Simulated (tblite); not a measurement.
## Energy and gradient calculation of SiH₂Cl₂O₂

- system: SiH₂Cl₂O₂, multiplicity 3, SMILES O[Si](O)(Cl)Cl
- method: GFN1-xTB, U-SCC (tblite 0.8.0)

The geometry is that of the parent species in another charge or spin state. The geometry comes from this level: GFN2-xTB.

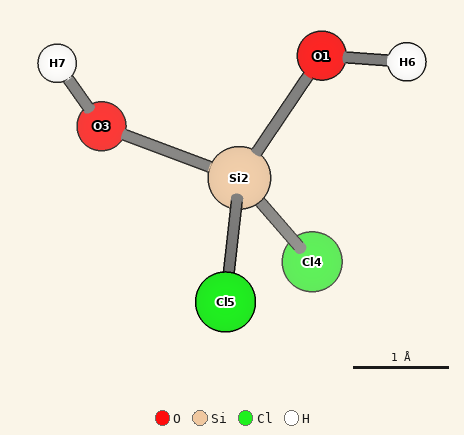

*The input geometry (ball-and-stick view, seen at a tilt; atoms are numbered from 1 in the order of the input).*

### Input (run.py)
```python
# GFN1-xTB energy and gradient
import json
import numpy as np
from tblite.interface import Calculator

symbols = ["O", "Si", "O", "Cl", "Cl", "H", "H"]
numbers = np.array([8, 14, 8, 17, 17, 1, 1])
positions = np.array([  # bohr
    [-1.582249, 0.716565, 1.933984],
    [-0.026588, -0.033505, -0.598779],
    [2.099051, -2.052186, 0.222421],
    [-2.183163, -1.788437, -3.147849],
    [1.555471, 3.107749, -2.081363],
    [-2.933592, 1.909304, 1.941920],
    [3.071088, -1.859491, 1.729647],
])

calc = Calculator("GFN1-xTB", numbers, positions, charge=0, uhf=2)
calc.set("accuracy", 0.1)
calc.add("spin-polarization", 1.0)
sp = calc.singlepoint()

print(f"total energy: {sp.get('energy') * 2625.4996:.8f} kJ/mol")
eps = np.atleast_2d(sp.get("orbital-energies")) * 27.211386
occ = np.atleast_2d(sp.get("orbital-occupations"))
filled = occ.sum(axis=0) if eps.shape[0] == 1 else occ[0]
homo = np.nonzero(filled > 0.5)[0].max()
print(f"HOMO {eps[0, homo]:.4f} eV")
if homo + 1 < eps.shape[1]:
    print(f"LUMO {eps[0, homo + 1]:.4f} eV, gap {eps[0, homo + 1] - eps[0, homo]:.4f} eV")
mu = sp.get("dipole") * 2.541746
print(f"dipole: {np.linalg.norm(mu):.4f} D, components " + " ".join(f"{c:.4f}" for c in mu))
q = sp.get("charges")
g = sp.get("gradient")
print("atom     charge      dE/dx        dE/dy        dE/dz   (Eh/bohr)")
for i, s in enumerate(symbols):
    print(f"{s:<2}{i + 1:<3} {q[i]:9.4f} {g[i, 0]:12.7f} {g[i, 1]:12.7f} {g[i, 2]:12.7f}")
print(f"gradient norm {np.linalg.norm(g):.6f} Eh/bohr")
out = {k: np.asarray(sp.get(k)).tolist() for k in ("energy", "gradient", "charges", "dipole", "orbital-energies", "orbital-occupations")}
out.update(symbols=symbols, positions=(positions * 0.529177210903).tolist())
json.dump(out, open("results.json", "w"))
```

Launch command:
```bash
python run.py
```

### The program's output
```
------------------------------------------------------------
  cycle        total energy    energy error   density error
------------------------------------------------------------
      1     -20.60313971951  -2.0705968E+01   4.7813195E-01
      2     -20.78814979074  -1.8501007E-01   2.4924961E-01
      3     -20.78544637424   2.7034165E-03   1.0009447E-01
      4     -20.79057715140  -5.1307772E-03   4.6517745E-02
      5     -20.79716954771  -6.5923963E-03   3.8805795E-02
      6     -20.79922105980  -2.0515121E-03   2.3995214E-02
      7     -20.80101680606  -1.7957463E-03   8.0633998E-03
      8     -20.80113772420  -1.2091814E-04   2.9785813E-03
      9     -20.80112247261   1.5251587E-05   2.1381840E-03
     10     -20.80114378964  -2.1317022E-05   8.4970147E-04
     11     -20.80114548120  -1.6915603E-06   3.0994454E-04
     12     -20.80114549105  -9.8573167E-09   1.5226926E-04
     13     -20.80114562165  -1.3059725E-07   4.1376332E-05
     14     -20.80114562753  -5.8752292E-09   1.7690830E-05
     15     -20.80114562910  -1.5727935E-09   2.5413391E-06
     16     -20.80114562911  -9.6029851E-12   5.4618516E-07
------------------------------------------------------------

 total:                                   0.026 sec
total energy: -54613.39952877 kJ/mol
HOMO -3.5025 eV
LUMO -2.6052 eV, gap 0.8973 eV
dipole: 1.2872 D, components 0.0392 1.2857 0.0476
atom     charge      dE/dx        dE/dy        dE/dz   (Eh/bohr)
O 1     -0.5060    0.0017230    0.0049063   -0.0265350
Si2      0.4547    0.0084672    0.0020155   -0.0345637
O 3     -0.5163   -0.0075856    0.0058635   -0.0085189
Cl4      0.0402    0.0376638    0.0462814    0.0501051
Cl5      0.0160   -0.0420114   -0.0615767    0.0294380
H 6      0.2157    0.0083677   -0.0052483   -0.0065456
H 7      0.2957   -0.0066246    0.0077582   -0.0033798
gradient norm 0.122132 Eh/bohr
```

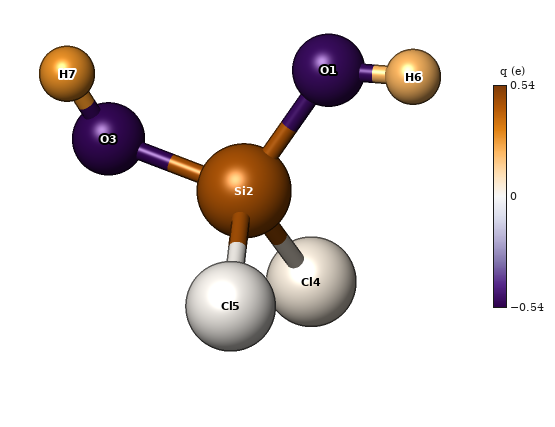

*Mulliken charges, as the colour of each atom (ball-and-stick view, seen at a tilt; atoms are numbered from 1 in the order of the input).*

By element: O −0.52 to −0.51, Si +0.45, Cl +0.02 to +0.04 and H +0.22 to +0.30 e.

### Results in brief

| quantity | value |
| --- | --- |
| outcome | converged |
| total energy | −20.801146 hartree |
| basis functions | 39 |
| largest force | 4.121 eV/Å |
| dipole moment | 1.29 D |
| hardware | 1 thread of Intel Xeon @ 2.50GHz (Skylake/Cascade Lake), 189 GiB of memory available, shared host |
| peak memory | 0.067 GiB |

Run time: the tblite run behind this (7 atoms in its input) took 0.33 s (wall time) on one thread of Intel Xeon at 2.5 GHz (Skylake/Cascade Lake). The machine was shared with other jobs.
